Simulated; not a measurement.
# TiGe (model cell, started as rocksalt type): phonons and vibrational spectra

Aim: the phonons of TiGe (model cell, started as rocksalt type) at a cell relaxed beforehand at this level.

Main program and level: unnamed code; DFT PBE, scalar-relativistic, plane waves, PAW.

The structure was built from a prototype and need not be the compound's stable phase.

## (1) The structure

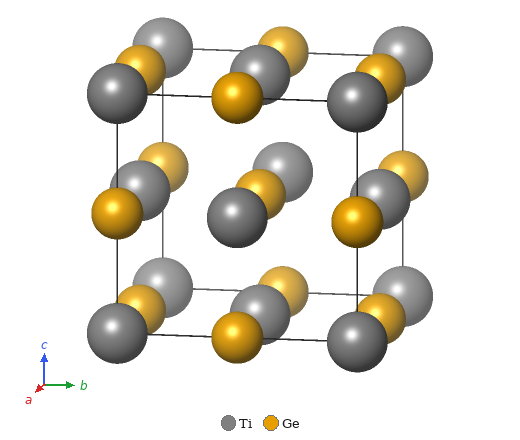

The starting structure, seen slightly off an axis (titanium grey, germanium orange). This picture shows the conventional cell, with its axes. Some periodic images of atoms are drawn too.

## (2) The dispersion

The cell comes from relaxations at this level that are not shown. Stability and thermal properties need the whole zone. Linear response on a 4×4×4 q mesh gives force constants as far as a supercell of that size would.

The input, input.yaml:

```yaml
crystal:
  lattice:
    - [0.0, 2.5967582877, 2.5967582877]
    - [2.5967582877, 0.0, 2.5967582877]
    - [2.5967582877, 2.5967582877, 0.0]
  atoms:
    - { symbol: Ti, position: [0.0, 0.0, 0.0] }
    - { symbol: Ge, position: [0.5, 0.5, 0.5] }
kpoints:
  mp_grid: { grid: [12, 12, 12] }
hamiltonian:
  xc: pbe
scf:
  occupations: { method: methfessel_paxton, width: 0.15 }
output:
  eigenvalues: true
phonons:
  method: dfpt
  qmesh: [4, 4, 4]
  temperatures: { t_max: 1000, t_step: 50 }
  qpath:
    path:
      - [[0.0, 0.0, 0.0], [0.5, 0.0, 0.5], [0.625, 0.25, 0.625]]
      - [[0.375, 0.375, 0.75], [0.0, 0.0, 0.0], [0.5, 0.5, 0.5], [0.5, 0.25, 0.75], [0.5, 0.0, 0.5]]
    npoints: 10
```

Started as:

```console
> dft run input.yaml --threads 4 --pin off --max-ram 7168MiB --backend cpu --events-out ev --progress --plain --runs-dir out
```

Numbers of over 12 decimals in the logs are rounded to 6 here.

Log:

```text
Engine: dft, aarch64-unknown-linux-gnu
Pseudopotentials: kind: paw
Pseudopotential: Ti, paw, valence charge 12, recommended cutoff 420 eV (normal), Ti.paw
Pseudopotential: Ge, paw, valence charge 14, recommended cutoff 420 eV (normal), Ge.paw
Functional definition: PBE
  parameter kappa = 0.804
  parameter beta = 0.066725
  exchange = pbe_x(kappa = kappa, mu = beta*pi^2/3)
  correlation = pbe_c(beta = beta)
Crystal: 2 atoms, lattice volume = 35.021 Å³
Basis set: ecut = 420 eV, 701 PW (Γ), exchange–correlation on 50×50×50 points (8 copies of the dense FFT grid, shifted against one another)
Bands: 17, of which v1, the nominal top of the filled ones, is band 13 counted from 1 (12 counted from 0)
Symmetry: 48 space group operations
k-points: 72 of 1728
Non-local potential: Ti, projectors of the file, l = 0: 3, l = 1: 2, l = 2: 3, l = 3: 1
Non-local potential: Ge, projectors of the file, l = 0: 2, l = 1: 2, l = 2: 3, l = 3: 1
PAW form: soft (Blöchl's): semilocal exchange-correlation on the pseudo side does not see the compensation charge
PAW one-centre angular grid: Ti, 590 points (default); XC on 64 Gauss nodes
PAW one-centre angular grid: Ge, 590 points (default); XC on 64 Gauss nodes
Initial density: superposition of atomic densities (neutral atoms: chi_scale 0, normalization atom), corrected by the library's trained network
Initial wavefunctions: pseudopotential atomic-orbital guess
Functional: x = pbe(κ = 0.804, μ = 0.219515), c = pbe(β = 0.066725)
SCF iter   1: F=—  HF=-6795.602300 eV  |F-HF|=—  |Δ(HF+E_count)|=         —  Δρ=6.14e-3  dr2=1.35e-2  ethr=1.77e-3  ⟨swp⟩=4.5  Hψ=5051  notcnv=0
preconditioner: auto → Kerker (q_TF=auto, 2.596 Å⁻¹)  [metal: Δε(μ)=0.035 eV  Ē_g=16.943 eV  σ=0.150 eV  W_gap=0.19  n_scr=14 (ndim 8)  ℏωp=26.6 eV  f_vac=0.000  D(μ)=0.56/eV (n_scr^D=0)]
SCF iter   2: F=—  HF=-6795.601001 eV  |F-HF|=—  |Δ(HF+E_count)|=   1.30e-3  S|Δr|=    0.00e0  Δρ=3.57e-3  dr2=4.42e-3  ethr=5.18e-5  ⟨swp⟩=1.0  Hψ=1800  notcnv=0
SCF iter   3: F=—  HF=-6795.600595 eV  |F-HF|=—  |Δ(HF+E_count)|=   4.06e-4  S|Δr|=    0.00e0  Δρ=7.88e-4  dr2=2.21e-4  ethr=1.70e-5  ⟨swp⟩=2.9  Hψ=1885  notcnv=0
SCF iter   4: F=—  HF=-6795.600469 eV  |F-HF|=—  |Δ(HF+E_count)|=   1.26e-4  S|Δr|=    0.00e0  Δρ=2.58e-4  dr2=2.44e-5  ethr=8.52e-7  ⟨swp⟩=2.0  Hψ=1847  notcnv=0
SCF iter   5: F=—  HF=-6795.600465 eV  |F-HF|=—  |Δ(HF+E_count)|=   3.56e-6  S|Δr|=    0.00e0  Δρ=6.28e-5  dr2=1.09e-6  ethr=9.37e-8  ⟨swp⟩=3.0  Hψ=2112  notcnv=0
SCF iter   6: F=—  HF=-6795.600470 eV  |F-HF|=—  |Δ(HF+E_count)|=   5.19e-6  S|Δr|=    0.00e0  Δρ=1.39e-5  dr2=5.51e-8  ethr=4.19e-9  ⟨swp⟩=2.0  Hψ=1866  notcnv=0
SCF iter   7: F=—  HF=-6795.600470 eV  |F-HF|=—  |Δ(HF+E_count)|=   2.66e-9  S|Δr|=    0.00e0  Δρ=3.16e-6  dr2=2.94e-9  ethr=2.12e-10  ⟨swp⟩=2.0  Hψ=1859  notcnv=0
SCF iter   8: F=—  HF=-6795.600470 eV  |F-HF|=—  |Δ(HF+E_count)|=  4.38e-10  S|Δr|=    0.00e0  Δρ=8.49e-7  dr2=3.03e-10  ethr=1.13e-11  ⟨swp⟩=2.4  Hψ=2121  notcnv=0
SCF iter   9: F=-6795.600470 eV  HF=-6795.600470 eV  |F-HF|=9.09e-12  |Δ(HF+E_count)|=  1.00e-11  S|Δr|=    0.00e0  Δρ=2.00e-7  dr2=7.52e-12  ethr=1.00e-12  ⟨swp⟩=3.5  Hψ=5472  notcnv=0
SCF 1 converged in 9 iterations: F = -6795.600470 eV  dr2 = 7.52e-12
[...]
eigensolver tolerance schedule: the retry pair's looser diagonalisation over-reported the residual by 462720.50 of it (diagonalisation noise at an unbounded share of the residual, at the tolerance the schedule requests for it); recorded, not acted on — ethr = c·dr2/N_el stays at c = 1.0e-1
[...]
SCF 2 converged in 2 iterations: F = -6795.600470 eV  dr2 = 3.96e-12
phonons: the bands overlap, so this run is a metal and interpolates without the dipole-dipole term. If the crystal is really an insulator or semiconductor, its LO-TO splitting is missing
NSCF: frozen V_eff on 72 k-points
NSCF: frozen V_eff on 163 k-points
[...]
NSCF: frozen V_eff on 1020 k-points
DFPT response loops at q = (0.25, -0.5, -0.25) (fractional): mixed as the last ones told, above
SCF converged after 9 iterations
Stability not checked: this state was not tested for a lower state beside it, because cold or Methfessel-Paxton smearing, or corrected tetrahedra, fill the levels in a way that the test cannot read (fill_not_monotonic; see scf.lower_state_search)
Free energy (F): -6795.600470 eV
Harris-Foulkes:  -6795.600470 eV  (|F-HF|=9.09e-12)
Internal energy: -6795.601274 eV  (E = F + TS)
E sigma→0 (E₀):  -6795.600671 eV
Entropy (-TS):   0.000803 eV (0.402 meV/atom)
Fermi energy:    12.403533 eV
--- Per-component energies (eV) ---
  E_band       = -260.662014
  E_kinetic    = 384.909272
  E_local      = -2993.526558  (includes V_loc(G=0)·N_el)
  E_nonlocal   = 426.591211
  E_hartree    = 1296.125986
  E_xc         = -174.151688
  E_vxc        = -188.052118  (∫ρ·V_xc dr)
  E_paw        = -3066.898903  (= ΣΔE_a)
  E_vpaw       = -482.836256  (= ΣTr[D̂ρ^β])
  E_aug_tail   = 0.000353  (compensation charges beyond the density's cutoff)
  E_ewald      = -2668.650947
  E_smearing   = 0.000803  (= −TS)
  E_closure    = -0.000000  (closes the sum)
  Σ components = -6795.600470   (vs F -6795.600470, Δ=0.00e0)
--- Band table (eV; the first three rows and the last of 72) ---
  k-point 0: bands = [... 9 lower, 1.6112, 12.5001, 12.5001, 12.5001, 12.9166, 12.9166, 15.6038, 15.6038]
  k-point 1: bands = [... 9 lower, 1.7248, 12.2535, 12.4473, 12.4473, 12.7540, 12.7540, 15.2511, 15.9621]
  k-point 2: bands = [... 9 lower, 2.0594, 11.4772, 11.9742, 11.9742, 12.8504, 12.8504, 14.7077, 16.7418]
  k-point 71: bands = [... 9 lower, 4.6134, 9.5023, 9.5023, 10.3197, 14.0695, 14.0695, 14.1702, 14.5613]
--- Phonons (Γ-DFPT): 2 representative perturbations + reference (Σ response iterations 6) ---
  ASR residual: 6.892e-5 → 0.000e0 eV/Å²; symmetrization residual: 1.099e-5 eV/Å²
  ASR residual per site (eV/Å²): 6.89e-5 2.23e-5
  Γ frequencies (cm⁻¹): 0.00 0.00 0.00 286.91 286.91 286.91
--- Phonons (arbitrary-q DFPT): 8 irreducible q on the 4×4×4 mesh ---
  q = [0.0000, 0.0000, 0.0000] (star 1, of the zone-centre solve; hermiticity 2.52e-6, symmetrization 1.60e-12): -0.00 -0.00 0.00 286.91 286.91 286.91
  q = [0.0000, 0.0000, 0.2500] (star 8, 2 solved perturbations on 936 of 1728 k-point pairs; hermiticity 2.40e-6, symmetrization 1.30e-12): 102.81 102.81 134.06 261.58 261.58 279.38
  q = [0.0000, 0.0000, -0.5000] (star 4, 2 solved perturbations on 476 of 1728 k-point pairs; hermiticity 1.04e-13, symmetrization 5.71e-13): 189.57 189.57 205.73 205.73 212.53 268.19
  q = [0.0000, 0.2500, 0.2500] (star 6, 4 solved perturbations in 1608 linear systems a pass and spin channel, the states on 510 of 1728 k-point pairs; hermiticity 6.70e-7, symmetrization 1.33e-13): 63.59 63.59 183.35 232.13 275.07 275.07
  q = [0.0000, 0.2500, -0.5000] (star 24, 4 solved perturbations in 5328 linear systems a pass and spin channel, the states on 1728 of 1728 k-point pairs; hermiticity 1.51e-6, symmetrization 1.75e-13): 141.15 144.06 153.95 247.55 256.44 275.97
  q = [0.0000, 0.2500, -0.2500] (star 12, 4 solved perturbations in 2892 linear systems a pass and spin channel, the states on 936 of 1728 k-point pairs; hermiticity 2.54e-6, symmetrization 4.48e-13): 80.19 177.52 206.68 222.42 246.43 276.44
  q = [0.0000, -0.5000, -0.5000] (star 3, 4 solved perturbations in 886 linear systems a pass and spin channel, the states on 280 of 1728 k-point pairs; hermiticity 4.44e-6, symmetrization 5.88e-13): 90.75 98.21 98.21 264.31 264.31 271.11
  q = [0.2500, -0.5000, -0.2500] (star 6, 4 solved perturbations in 1544 linear systems a pass and spin channel, the states on 510 of 1728 k-point pairs; hermiticity 3.01e-6, symmetrization 4.62e-13): 102.20 102.20 201.48 233.91 271.14 271.14
  sum rule: each row above includes the acoustic sum rule's correction from the zone centre's row sums; it moved no ω² by more than (0.63 cm⁻¹)²
  mesh force constants: q→R imaginary residual 5.14e-18; ASR residual 6.892e-5 → 0.000e0 eV/Å²; symmetrization residual 7.105e-15 eV/Å²
  interpolated dispersion: 62 rows × 6 modes
  density of states and harmonic sums: on the 24×24×24 q-mesh, interpolated from the force constants of a 4×4×4 supercell (no non-analytic term)
  largest difference from the sums on the solved wave vectors: F 1.17e-2 eV, S 1.57e-5 and C_V 4.02e-6 eV/K
  zero-point energy: 0.073493 eV/cell   skipped modes (ω ≤ 0): 3   left out of the sums: 3.62e-5 of the cell's modes: C_V's classical limit lies that fraction below 3 k_B per atom; for a crystal, a wire or a layer, F and S can be off by more, and a phonons.interpolated_qmesh denser along its periods is the remedy for the sampling
```

Wall time 5.1 min (4 threads of Arm Neoverse V1, shared host); peak memory 2.7 GiB.

The column dr2 measures how far the density is from self-consistency, as an energy; F and HF (Harris–Foulkes) agree once it is small.

Numbers from this step:

| Property | Result |
| --- | --- |
| volume per atom | 17.51 Å³ |
| gap on the k-mesh | 0 eV |
| sum-rule residual before enforcement | 6.89e-5 eV/Å² |
| lowest frequency on the path | 0 cm⁻¹ |
| point group | m-3m |
| highest frequency on the path or at a solved wavevector | 286.9 cm⁻¹ |
| mean frequency | 197.6 cm⁻¹ |
| Debye temperature (second moment) | 388 K |
| logarithmic mean frequency | 182.8 cm⁻¹ |
| highest optical mode at the zone centre (no LO-TO term) | 286.9 cm⁻¹ |
| lowest optical zone-centre mode | 286.9 cm⁻¹ |
| lowest mode on the q mesh (acoustic modes at Γ apart) | 63.59 cm⁻¹ |
| zero-point energy per atom | 36.75 meV |
| heat capacity at 300 K | 22.98 J/(mol atoms K) |
| vibrational entropy at 300 K | 29.24 J/(mol atoms K) |

Frequencies (cm⁻¹) solved at each irreducible wavevector; negative means imaginary. Frequencies by wavevector, by row:

| q in reciprocal lattice units | star | mode 1 | mode 2 | mode 3 | mode 4 | mode 5 | mode 6 |
| --- | --- | --- | --- | --- | --- | --- | --- |
| 0 0 0 | 1 | 0 | 0 | 0 | 286.9 | 286.9 | 286.9 |
| 0 0 0.25 | 8 | 102.8 | 102.8 | 134.1 | 261.6 | 261.6 | 279.4 |
| 0 0 -0.5 | 4 | 189.6 | 189.6 | 205.7 | 205.7 | 212.5 | 268.2 |
| 0 0.25 0.25 | 6 | 63.6 | 63.6 | 183.3 | 232.1 | 275.1 | 275.1 |
| 0 0.25 -0.5 | 24 | 141.2 | 144.1 | 153.9 | 247.6 | 256.4 | 276 |
| 0 0.25 -0.25 | 12 | 80.2 | 177.5 | 206.7 | 222.4 | 246.4 | 276.4 |
| 0 -0.5 -0.5 | 3 | 90.8 | 98.2 | 98.2 | 264.3 | 264.3 | 271.1 |
| 0.25 -0.5 -0.25 | 6 | 102.2 | 102.2 | 201.5 | 233.9 | 271.1 | 271.1 |

Interpolated from a 4×4×4 q mesh. Phonon branches along the path, in cm⁻¹:

| point | branch 1 | branch 2 | branch 3 | branch 4 | branch 5 | branch 6 |
| --- | --- | --- | --- | --- | --- | --- |
| Γ | 0 | 0 | 0 | 287 | 287 | 287 |
| X | 91 | 98 | 98 | 264 | 264 | 271 |
| U | 101 | 149 | 151 | 243 | 273 | 274 |
| jump to K | 101 | 149 | 151 | 243 | 273 | 274 |
| Γ | 0 | 0 | 0 | 287 | 287 | 287 |
| L | 190 | 190 | 206 | 206 | 212 | 268 |
| W | 102 | 102 | 202 | 234 | 271 | 271 |
| X | 91 | 98 | 98 | 264 | 264 | 271 |

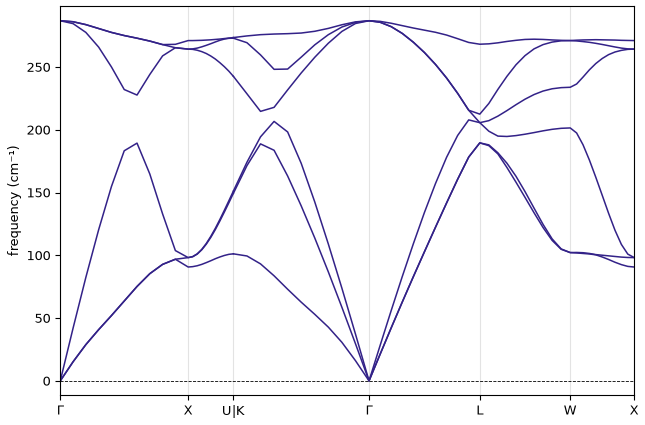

Phonon branches along the path.

The phonon density of states has structure finer than the step of the table below, so its rows give means over 25 cm⁻¹, whole bins alone (the curve runs from 2.5 to 288 cm⁻¹). Peaks (cm⁻¹: height): 102.5: 0.0368, 272.5: 0.133.

Tetrahedra on a 24×24×24 mesh, mean over bins of 5 cm-1. Interpolated from a 4×4×4 q mesh. The phonon density of states by wavenumber; means over each step:

| wavenumber (cm⁻¹) | phonon density of states (1/cm⁻¹/cell) |
| --- | --- |
| 25 | 7.5e-4 |
| 50 | 0.00374 |
| 75 | 0.00923 |
| 100 | 0.0251 |
| 125 | 0.0210 |
| 150 | 0.0199 |
| 175 | 0.0232 |
| 200 | 0.0175 |
| 225 | 0.0219 |
| 250 | 0.0355 |
| 275 | 0.0620 |

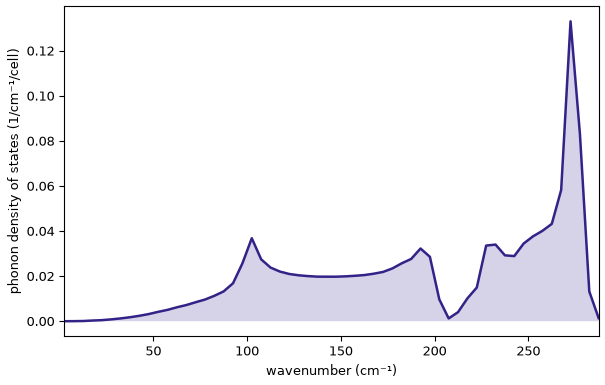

Phonon density of states, plotted against wavenumber.

The partial phonon density of states has structure finer than the step of the table below, so its rows give means over 20 cm⁻¹, whole bins alone (the curve runs from -10 to 306 cm⁻¹). Peaks (cm⁻¹: height): Ge 101.1: 0.0219, 140.8: 0.0158, 154.7: 0.0167, 194.4: 0.0302, 273.8: 0.0451; Ti 101.1: 0.0147, 273.8: 0.0842.

Phonopy on the run's constants, 19x19x19 mesh, Gaussian sigma 2.3 cm-1. Interpolated from a 4×4×4 q mesh. Partial phonon density of states against wavenumber; means over each step; values in 1/cm⁻¹/cell:

| wavenumber (cm⁻¹) | Ge | Ti |
| --- | --- | --- |
| 0 | 1.3e-5 | 9.0e-6 |
| 20 | 2.6e-4 | 1.8e-4 |
| 40 | 0.00133 | 9.1e-4 |
| 60 | 0.00345 | 0.00239 |
| 80 | 0.00634 | 0.00436 |
| 100 | 0.0158 | 0.0105 |
| 120 | 0.0134 | 0.00853 |
| 140 | 0.0119 | 0.00694 |
| 160 | 0.0140 | 0.00691 |
| 180 | 0.0189 | 0.00551 |
| 200 | 0.0164 | 0.00230 |
| 220 | 0.00316 | 0.0124 |
| 240 | 0.00870 | 0.0229 |
| 260 | 0.0166 | 0.0308 |
| 280 | 0.0198 | 0.0353 |

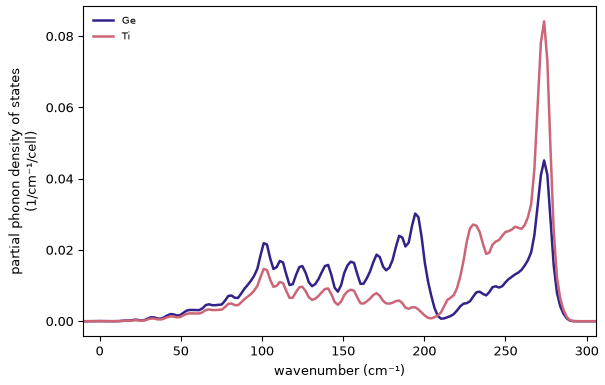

Partial phonon density of states against wavenumber.

Second derivatives of the energy by pair, one row for each kind of neighbour of each atom listed. Each entry sums the pair over the periodic images of the supercell that the q mesh stands for, and in a polar crystal it holds the long-range dipole part too. Force constants by pair, by row:

| atom | neighbour | distance (Å) | third of the trace (eV/Å²) | along the pair's line (eV/Å²) |
| --- | --- | --- | --- | --- |
| Ti1 | itself | 0 | 8.876 | – |
| Ti1 | Ge | 2.597 | -1.427 | -3.612 |
| Ti1 | Ti | 3.672 | -0.0349 | -0.3998 |
| Ti1 | Ge | 4.498 | -0.0683 | -0.2579 |
| Ti1 | Ti | 5.194 | -0.0786 | -0.2431 |
| Ti1 | Ge | 5.807 | 0.0277 | 0.0915 |
| Ti1 | Ti | 6.361 | 0.0232 | 0.074 |
| Ti1 | Ti | 7.345 | -0.005 | -0.0978 |
| Ge2 | itself | 0 | 9.883 | – |
| Ge2 | Ti | 2.597 | -1.427 | -3.612 |
| Ge2 | Ge | 3.672 | -0.0593 | -0.2683 |
| Ge2 | Ti | 4.498 | -0.0683 | -0.2579 |
| Ge2 | Ge | 5.194 | -0.1229 | -0.2947 |
| Ge2 | Ti | 5.807 | 0.0277 | 0.0915 |
| Ge2 | Ge | 6.361 | 0.0188 | 0.0198 |
| Ge2 | Ge | 7.345 | -0.0282 | -0.0767 |

Harmonic thermodynamic functions per atom, from the density of states. Interpolated from a 4×4×4 q mesh. Thermodynamic functions, by row:

| T (K) | F_vib (meV/atom) | S (J/mol-atom/K) | C_V (J/mol-atom/K) |
| --- | --- | --- | --- |
| 0 | 36.75 | 0 | 0 |
| 50 | 36.47 | 1.992 | 4.802 |
| 100 | 33.92 | 8.133 | 13.46 |
| 200 | 18.9 | 20.31 | 20.87 |
| 300 | -7.01 | 29.24 | 22.98 |
| 400 | -40.96 | 35.98 | 23.81 |
| 500 | -81.13 | 41.34 | 24.21 |
| 600 | -126.3 | 45.78 | 24.43 |
| 700 | -175.8 | 49.56 | 24.56 |
| 800 | -228.9 | 52.84 | 24.65 |
| 900 | -285.2 | 55.75 | 24.71 |
| 1000 | -344.4 | 58.35 | 24.76 |

Harmonic mean-square displacement, third of the trace. Interpolated from a 4×4×4 q mesh. Mean square displacements, by row:

| T (K) | Ti1 U_eq (Å²) | Ge2 U_eq (Å²) |
| --- | --- | --- |
| 0 | 0.00195 | 0.00154 |
| 100 | 0.00279 | 0.00236 |
| 300 | 0.00646 | 0.00578 |
| 600 | 0.01251 | 0.01128 |

Symmetry leaves 8 wavevectors to solve. The lowest mode among them, the acoustic zeros apart, lies at q = (0, 0.25, 0.25) and is real, 63.6 cm⁻¹.

## (3) Another isotope, element Ge, natural mass 72.63 amu

An isotope changes the mass and not the force constants, so no new electronic calculation is needed; the shifts show which modes move this element.

The same force constants with the mass of Ge changed from 72.630 to 75.921 u (phonopy, no LO-TO term). Both lists are sorted by frequency; levels can cross, so a row need not hold one and the same mode. Modes under 3 cm⁻¹ are left out. Isotope shifts, by row:

| q | rank | natural mass (cm⁻¹) | changed mass (cm⁻¹) |
| --- | --- | --- | --- |
| 0 0 0 | 4 | 286.9 | 284.4 |
| 0 0 0 | 5 | 286.9 | 284.4 |
| 0 0 0 | 6 | 286.9 | 284.4 |
| 0 0 0.25 | 1 | 102.8 | 101.4 |
| 0 0 0.25 | 2 | 102.8 | 101.4 |
| 0 0 0.25 | 3 | 134.1 | 132.1 |
| 0 0 0.25 | 4 | 261.6 | 259.3 |
| 0 0 0.25 | 5 | 261.6 | 259.3 |
| 0 0 0.25 | 6 | 279.4 | 277.2 |
| 0 0 -0.5 | 1 | 189.6 | 185.4 |
| 0 0 -0.5 | 2 | 189.6 | 185.4 |
| 0 0 -0.5 | 3 | 205.7 | 205.7 |
| 0 0 -0.5 | 4 | 205.7 | 205.7 |
| 0 0 -0.5 | 5 | 212.5 | 207.9 |
| 0 0 -0.5 | 6 | 268.2 | 268.2 |
| 0 0.25 0.25 | 1 | 63.59 | 62.76 |
| 0 0.25 0.25 | 2 | 63.59 | 62.76 |
| 0 0.25 0.25 | 3 | 183.3 | 179.9 |
| 0 0.25 0.25 | 4 | 232.1 | 231.4 |
| 0 0.25 0.25 | 5 | 275.1 | 272.6 |
| 0 0.25 0.25 | 6 | 275.1 | 272.6 |

A mode of this element alone would shift by -2.19 %. The highest zone-centre frequency without the field goes from 286.9 to 284.4 cm⁻¹ (-0.9 %). The product of the frequency ratios over all optical modes at Γ is 0.974; the product rule, (m/m′)^(3k/2) (M′/M)^(3/2) with k = 1 such atoms and M the mass of the cell, gives 0.974.

## (4) Another isotope, element Ti, natural mass 47.867 amu

The same for Ti, from 47.87 to 49.94 u.

A mode of this element alone would shift by -2.10 %. The highest zone-centre frequency without the field goes from 286.9 to 283.3 cm⁻¹ (-1.3 %). The product of the frequency ratios over all optical modes at Γ is 0.963; the product rule, (m/m′)^(3k/2) (M′/M)^(3/2) with k = 1 such atoms and M the mass of the cell, gives 0.963.

## (5) Results

| Item | Value |
| --- | --- |
| space group (within 0.01 Å) | Fm-3m |
| volume per atom | 17.5 Å³ |
| electronic character | no gap on this mesh |
| highest optical mode at the zone centre (no LO-TO term) | 287 cm⁻¹ |
| lowest optical zone-centre mode | 287 cm⁻¹ |
| lowest mode on the q mesh (acoustic modes at Γ apart) | 63.6 cm⁻¹ |
| highest frequency on the path or at a solved wavevector | 287 cm⁻¹ |
| zero-point energy per atom | 36.8 meV |
| heat capacity at 300 K | 23.0 J/(mol atoms K) |
| vibrational entropy at 300 K | 29.2 J/(mol atoms K) |
| Debye temperature (second moment) | 388 K |
| imaginary modes on the 4×4×4 q mesh | none |

In words: The structure is a minimum as far as tested: no mode is imaginary at the 8 irreducible wavevectors of the 4×4×4 mesh, and the softest away from the acoustic zeros lies at 64 cm⁻¹. The optical modes at Γ form one degenerate level at 287 cm⁻¹. With no gap, or one that is small against the smearing, the frequencies hang on the k mesh and the smearing, most of all near Kohn anomalies. The starting cell was built on a prototype and not taken from a measurement, so the phase need not exist. These are harmonic frequencies at zero temperature: anharmonic shifts, linewidths and thermal expansion are left out.

[Logs are printed without paths, hosts, clocks, repeated set-up lines and the standing remarks that a program may print on its own settings, such as how far it seeks lower states.]

[Hosts, paths, dates, database ids (printed as entryN), source tags and the programs' standing remarks are cut or masked in the printed files.]
